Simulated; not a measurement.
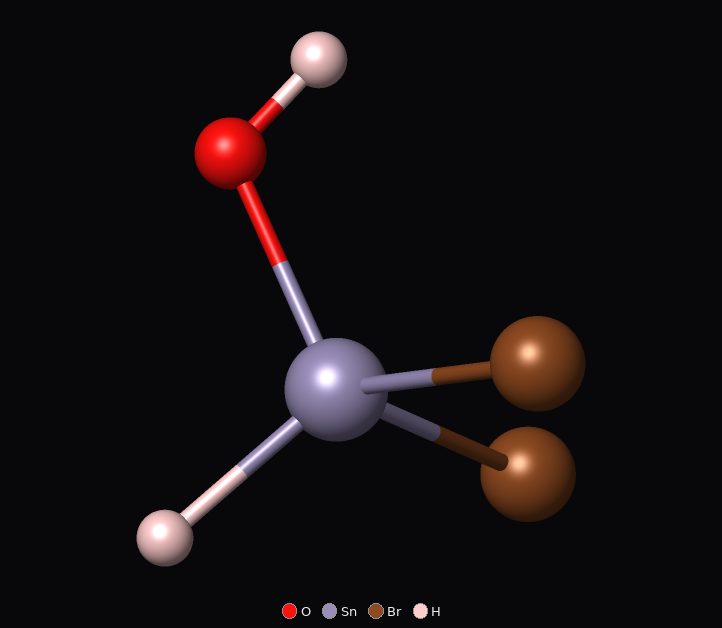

Harmonic vibrations computed with RKS PBE0-D4/def2-TZVP, core potentials on Sn at a stationary point of the same level.

### Minimum or transition state?

A minimum: no imaginary frequency, and the lowest mode lies at 76 cm⁻¹.

### How many vibrational modes are there, and where do they lie?

12 modes: 76, 108, 137, 190, 255, 274, 539, 552, 649, 874, 2004, 3882 cm⁻¹.

The PBE0-D4/def2-TZVP vibrational analysis behind this (6 atoms in its input) needed 1.8 min on 4 threads of Arm Neoverse V2. The host was shared, and the program was a development build.
